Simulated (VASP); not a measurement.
## AlGaAs$_{2}$: potential calculation (part 1 of 2)

The run: potential calculation of AlGaAs$_{2}$ (interface cell, 16 atoms in the cell). Method and program: Kohn-Sham DFT of a periodic cell, LDA, VASP PAW LDA potentials, recommended, no spin polarisation (VASP 6.6.1).

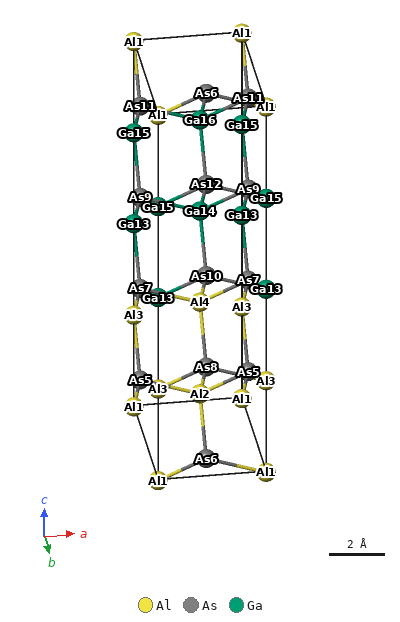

Fig. 1: The structure (ball-and-stick view of the cell of the calculation, seen at an oblique angle; atoms are numbered from 1 in the order of the input). An atom can appear more than once, as a periodic image.

Key numbers:

```csv
quantity,value
outcome,converged
electrons treated,104
free energy,−78.8232 eV
gap on the k-point mesh,0.79 eV
largest force (length of the vector),0.018 eV/Å
hardware,"8 threads of Intel Xeon (Emerald Rapids), 360 GiB of memory available, shared host"
wall time,6.1 s (CPU time 43 s)
peak memory,0.14 GiB
```

INCAR:
```
SYSTEM = AlGaAs2
ALGO     = Fast           ! electronic algorithm
EDIFF    = 1E-6           ! SCF threshold, eV
ENCUT    = 220            ! plane-wave cutoff, eV
ISIF     = 2              ! what is computed and relaxed
ISMEAR   = 0              ! smearing method
KPAR     = 2            
LASPH    = .TRUE.         ! aspherical terms in the spheres
LCHARG   = .TRUE.         ! write CHGCAR
LREAL    = .FALSE.        ! projectors in reciprocal space
LVHAR    = .TRUE.       
LWAVE    = .FALSE.        ! write WAVECAR
NELM     = 80             ! most SCF steps
PREC     = Accurate       ! precision mode
SIGMA    = 0.05           ! smearing width, eV
```

KPOINTS:
```
k-points
0
G
  3 2 1
  0 0 0
```

POSCAR:
```
AlGaAs2                                 
1.0
    4.0396952780      0.0000000000      0.0000000000
    0.0000000000      5.7129918500      0.0000000000
    0.0000000000      0.0000000000     15.3977703598
  Al              As              Ga            
     4     8     4
Direct
     0.0000000000000000    0.9962401277064032    0.9958483684051713
     0.5000000000000000    0.4964443632112117    0.1213008285960191
     0.0000000000000000    0.9962257609162775    0.2466269211524013
     0.5000000000000000    0.4962968426720687    0.3719517460498962
     0.0000000000000000    0.2532256996198529    0.1213393146045843
     0.5000000000000000    0.7530842623142261    0.9958271119874353
     0.0000000000000000    0.2530203105248358    0.3719660315904783
     0.5000000000000000    0.7535474231061972    0.2465629471176581
     0.0000000000000000    0.2537504591749425    0.6214983831772960
     0.5000000000000000    0.7537338616612371    0.4970053325881331
     0.0000000000000000    0.2538944597109991    0.8708813437086609
     0.5000000000000000    0.7535314407620838    0.7462873931847672
     0.0000000000000000    0.9966625701384854    0.4971981314190406
     0.5000000000000000    0.4967541170577223    0.6215993232167115
     0.0000000000000000    0.9970118642507795    0.7461748067959081
     0.5000000000000000    0.4965764371726770    0.8706491674058492
```

Launched with:
```bash
cat potpaw_LDA.64/Al/POTCAR potpaw_LDA.64/As/POTCAR potpaw_LDA.64/Ga_d/POTCAR > POTCAR
mpirun -np 8 vasp_std > vasp.out
```

OSZICAR:
```
N       E                     dE             d eps       ncg     rms          rms(c)
DAV:   1     0.543933340346E+03    0.54393E+03   -0.27397E+04   512   0.982E+02
DAV:   2    -0.299650687711E+01   -0.54693E+03   -0.52459E+03   600   0.284E+02
DAV:   3    -0.771085073161E+02   -0.74112E+02   -0.72167E+02   584   0.980E+01
DAV:   4    -0.812762718831E+02   -0.41678E+01   -0.41294E+01   688   0.249E+01
DAV:   5    -0.813577919402E+02   -0.81520E-01   -0.81113E-01   640   0.318E+00    0.969E+00
RMM:   6    -0.792556797208E+02    0.21021E+01   -0.33410E+00   684   0.671E+00    0.550E+00
RMM:   7    -0.788748938383E+02    0.38079E+00   -0.33838E+00   680   0.458E+00    0.146E+00
RMM:   8    -0.788210295235E+02    0.53864E-01   -0.26099E-01   667   0.243E+00    0.410E-01
RMM:   9    -0.788220771560E+02   -0.10476E-02   -0.61202E-02   733   0.891E-01    0.175E-01
RMM:  10    -0.788230808075E+02   -0.10037E-02   -0.11772E-02   769   0.419E-01    0.121E-01
RMM:  11    -0.788231653412E+02   -0.84534E-04   -0.20738E-03   799   0.169E-01    0.527E-02
RMM:  12    -0.788231624031E+02    0.29382E-05   -0.49521E-04   787   0.717E-02    0.257E-02
RMM:  13    -0.788231777672E+02   -0.15364E-04   -0.15831E-04   721   0.335E-02    0.180E-02
RMM:  14    -0.788231737475E+02    0.40197E-05   -0.40280E-05   635   0.175E-02    0.372E-03
RMM:  15    -0.788231753412E+02   -0.15937E-05   -0.23027E-05   570   0.117E-02    0.531E-03
RMM:  16    -0.788231755185E+02   -0.17736E-06   -0.53885E-06   460   0.859E-03
   1 F= -.78823176E+02 E0= -.78823176E+02  d E =-.871339E-13
```

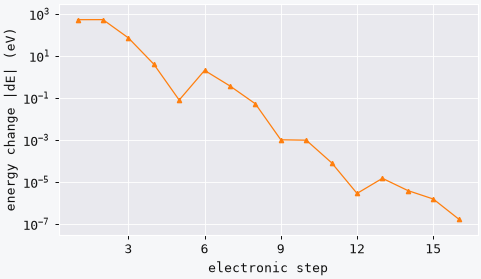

Fig. 2: Convergence of the self-consistent field: energy change |dE| against the electronic step. It takes 16 electronic steps. The density is held fixed in the first few steps, and dE rises again when its update begins.

Parts of OUTCAR:
```
SYSTEM = AlGaAs2
   EDIFF = 1E-6
   ENCUT = 220
   ISIF = 2
   ISMEAR = 0
   LASPH = .TRUE.
   LREAL = .FALSE.
   NELM = 80
   PREC = Accurate

 ion  position               nearest neighbor table
   1  0.000  0.996  0.996-  11 2.42   5 2.43   6 2.45   6 2.45
   2  0.500  0.496  0.121-   8 2.42   6 2.43   5 2.45   5 2.45
   3  0.000  0.996  0.247-   7 2.42   5 2.42   8 2.45   8 2.45
   4  0.500  0.496  0.372-  10 2.42   8 2.43   7 2.45   7 2.45
   5  0.000  0.253  0.121-   3 2.42   1 2.43   2 2.45   2 2.45
   6  0.500  0.753  0.996-  16 2.42   2 2.43   1 2.45   1 2.45
   7  0.000  0.253  0.372-  13 2.42   3 2.42   4 2.45   4 2.45
   8  0.500  0.754  0.247-   2 2.42   4 2.43   3 2.45   3 2.45
   9  0.000  0.254  0.621-  13 2.41  15 2.42  14 2.45  14 2.45
  10  0.500  0.754  0.497-  14 2.42   4 2.42  13 2.45  13 2.45
  11  0.000  0.254  0.871-  15 2.42   1 2.42  16 2.45  16 2.45
  12  0.500  0.754  0.746-  16 2.41  14 2.42  15 2.45  15 2.45
  13  0.000  0.997  0.497-   9 2.41   7 2.42  10 2.45  10 2.45
  14  0.500  0.497  0.622-  10 2.42  12 2.42   9 2.45   9 2.45
  15  0.000  0.997  0.746-   9 2.42  11 2.42  12 2.45  12 2.45
  16  0.500  0.497  0.871-  12 2.41   6 2.42  11 2.45  11 2.45

  LATTYP: Found a simple orthorhombic cell.
 ALAT       =     4.0396952780
 B/A-ratio  =     1.4142135624
 C/A-ratio  =     3.8116167929

  Lattice vectors:

 A1 = (   4.0396952780,   0.0000000000,   0.0000000000)
 A2 = (   0.0000000000,   5.7129918500,   0.0000000000)
 A3 = (   0.0000000000,   0.0000000000,  15.3977703598)

Analysis of symmetry for initial positions (statically):
=====================================================================
 Subroutine PRICEL returns:
 Original cell was already a primitive cell.

 Routine SETGRP: Setting up the symmetry group for a
 simple orthorhombic supercell.

 Subroutine GETGRP returns: Found  2 space group operations
 (whereof  2 operations were pure point group operations)
 out of a pool of  8 trial point group operations.

The static configuration has the point symmetry C_1h.

Analysis of symmetry for dynamics (positions and initial velocities):
=====================================================================
 Subroutine PRICEL returns:
 Original cell was already a primitive cell.

 Routine SETGRP: Setting up the symmetry group for a
 simple orthorhombic supercell.

 Subroutine GETGRP returns: Found  2 space group operations
 (whereof  2 operations were pure point group operations)
 out of a pool of  8 trial point group operations.

The dynamic configuration has the point symmetry C_1h.

 Subroutine INISYM returns: Found  2 space group operations
 (whereof  2 operations are pure point group operations),
 and found     1 'primitive' translations

----------------------------------------------------------------------------------------

                                     Primitive cell

  volume of cell :     355.3612

  direct lattice vectors                    reciprocal lattice vectors
     4.039695278  0.000000000  0.000000000     0.247543424  0.000000000  0.000000000
     0.000000000  5.712991850  0.000000000     0.000000000  0.175039634  0.000000000
     0.000000000  0.000000000 15.397770360     0.000000000  0.000000000  0.064944468

  length of vectors
     4.039695278  5.712991850 15.397770360     0.247543424  0.175039634  0.064944468

  position of ions in fractional coordinates (direct lattice)
     0.000000000  0.996240128  0.995848368
     0.500000000  0.496444363  0.121300829
     0.000000000  0.996225761  0.246626921
     0.500000000  0.496296843  0.371951746
     0.000000000  0.253225700  0.121339315
     0.500000000  0.753084262  0.995827112
     0.000000000  0.253020311  0.371966032
     0.500000000  0.753547423  0.246562947
     0.000000000  0.253750459  0.621498383
     0.500000000  0.753733862  0.497005333
     0.000000000  0.253894460  0.870881344
     0.500000000  0.753531441  0.746287393
     0.000000000  0.996662570  0.497198131
     0.500000000  0.496754117  0.621599323
     0.000000000  0.997011864  0.746174807
     0.500000000  0.496576437  0.870649167

  ion indices of the primitive-cell ions
   primitive index   ion index
                 1           1
                 2           2
                 3           3
                 4           4
                 5           5
                 6           6
                 7           7
                 8           8
                 9           9
                10          10
                11          11
                12          12
                13          13
                14          14
                15          15
                16          16

----------------------------------------------------------------------------------------

 KPOINTS: k-points

Automatic generation of k-mesh.
 Grid dimensions read from file:
 generate k-points for:    3    2    1

 Generating k-lattice:

  Cartesian coordinates                     Fractional coordinates (reciprocal lattice)
     0.082514475  0.000000000  0.000000000     0.333333333  0.000000000  0.000000000
     0.000000000  0.087519817  0.000000000     0.000000000  0.500000000  0.000000000
     0.000000000  0.000000000  0.064944468     0.000000000  0.000000000  1.000000000

  Length of vectors
     0.082514475  0.087519817  0.064944468

  Shift w.r.t. Gamma in fractional coordinates (k-lattice)
     0.000000000  0.000000000  0.000000000

 Subroutine IBZKPT returns following result:
 ===========================================

 Found      4 irreducible k-points:

 Following reciprocal coordinates:
            Coordinates               Weight
  0.000000  0.000000  0.000000      1.000000
  0.333333  0.000000  0.000000      2.000000
  0.000000  0.500000  0.000000      1.000000
  0.333333  0.500000  0.000000      2.000000
   k-points           NKPTS =      4   k-points in BZ     NKDIM =      4   number of bands    NBANDS=     64
   number of dos      NEDOS =    301   number of ions     NIONS =     16
   total plane-waves  NPLWV =  44800
   dimension x,y,z NGX =    20 NGY =   28 NGZ =   80
   dimension x,y,z NGXF=    40 NGYF=   56 NGZF=  160
   ions per type =               4   8   4
   NGX,Y,Z   is equivalent  to a cutoff of   8.23,  8.15,  8.64 a.u.
   NGXF,Y,Z  is equivalent  to a cutoff of  16.46, 16.30, 17.27 a.u.
 SYSTEM =  AlGaAs2
   PREC   = accura    normal or accurate (medium, high low for compatibility)
   ISTART =      0    job   : 0-new  1-cont  2-samecut
   ICHARG =      2    charge: 1-file 2-atom 10-const
   ISPIN  =      1    spin polarized calculation?
   LNONCOLLINEAR =      F non collinear calculations
   LSORBIT =      F    spin-orbit coupling
   LASPH  =      T    aspherical Exc in radial PAW
   ENCUT  =  220.0 eV  16.17 Ry    4.02 a.u.   4.89  6.91 18.62*2*pi/ulx,y,z
   NELM   =     80;   NELMIN=  2; NELMDL= -5     # of ELM steps
   EDIFF  = 0.1E-05   stopping-criterion for ELM
   LREAL  =      F    real-space projection
   EDIFFG = 0.1E-04   stopping-criterion for IOM
   NSW    =      0    number of steps for IOM
   IBRION =     -1    ionic relax: 0-MD 1-quasi-New 2-CG
   NFREE  =      0    steps in history (QN), initial steepest desc. (CG)
   ISIF   =      2    stress and relaxation
   ISYM   =      2    0-nonsym 1-usesym 2-fastsym
   POTIM  = 0.5000    time-step for ionic-motion
   TEBEG  =    0.0;   TEEND  =   0.0 temperature during run
   PSTRESS=    0.0 pullay stress
   NELECT =     104.0000    total number of electrons
   NUPDOWN=      -1.0000    fix difference up-down
   EMIN   =  10.00;   EMAX   =-10.00  energy-range for DOS
   EFERMI =   0.00;   METHOD = LEGACY
   ISMEAR =     0;   SIGMA  =   0.05  broadening in eV -4-tet -1-fermi 0-gaus
   EFERMI_NEDOS =   21; number of points for ismear=-14 and -15
   IALGO  =     68    algorithm
   IMIX   =      4    mixing-type and parameters
     AMIX     =   0.40;   BMIX     =  1.00
     AMIX_MAG =   1.60;   BMIX_MAG =  1.00
  volume/ion in A,a.u.               =      22.21       149.88
  Fermi-wavevector in a.u.,A,eV,Ry     =   1.086916  2.053973 16.073734  1.181386
  Thomas-Fermi vector in A             =   2.223063
   LORBIT       =      0    0 simple, 1 ext, 2 COOP (PROOUT), +10 PAW based schemes
   GGA     = CA    functional components
   LHFCALC =     F    Hartree Fock is set to
   AEXX    =    0.0000 exact exchange contribution
   IVDW    =     0    specifies the selected vdW correction
   LEPSILON=     F    determine dielectric tensor
   LRPA    =     F    only Hartree local field effects (RPA)
 non-spin polarized calculation
 RMM-DIIS sequential band-by-band and
 Gauss-broadening in eV      SIGMA  =   0.05
  energy-cutoff  :      220.00
  volume of cell :      355.36
 maximum number of plane-waves:      2652
 NGX is ok and might be reduce to    20
   NGX =  9   NGY = 13   NGZ = 37

 number of electron     104.0000566 magnetization

 Free energy of the ion-electron system (eV)
  ---------------------------------------------------
  ext. energy  EPLUGINS =         0.00000000
  ---------------------------------------------------
  free energy    TOTEN  =       -78.82317552 eV

  energy without entropy =      -78.82317552  energy(sigma->0) =      -78.82317552

 E-fermi :   4.5196     XC(G=0):  -9.6651     alpha+bet :-10.2503

 val. band max:        4.2710229607   @ k =   0.0000   0.0000   0.0000
 cond. band min:       5.0612525368   @ k =   0.0000   0.0000   0.0000
 fundamental gap:      0.7902295760
 Fermi energy:         4.5195761412
```
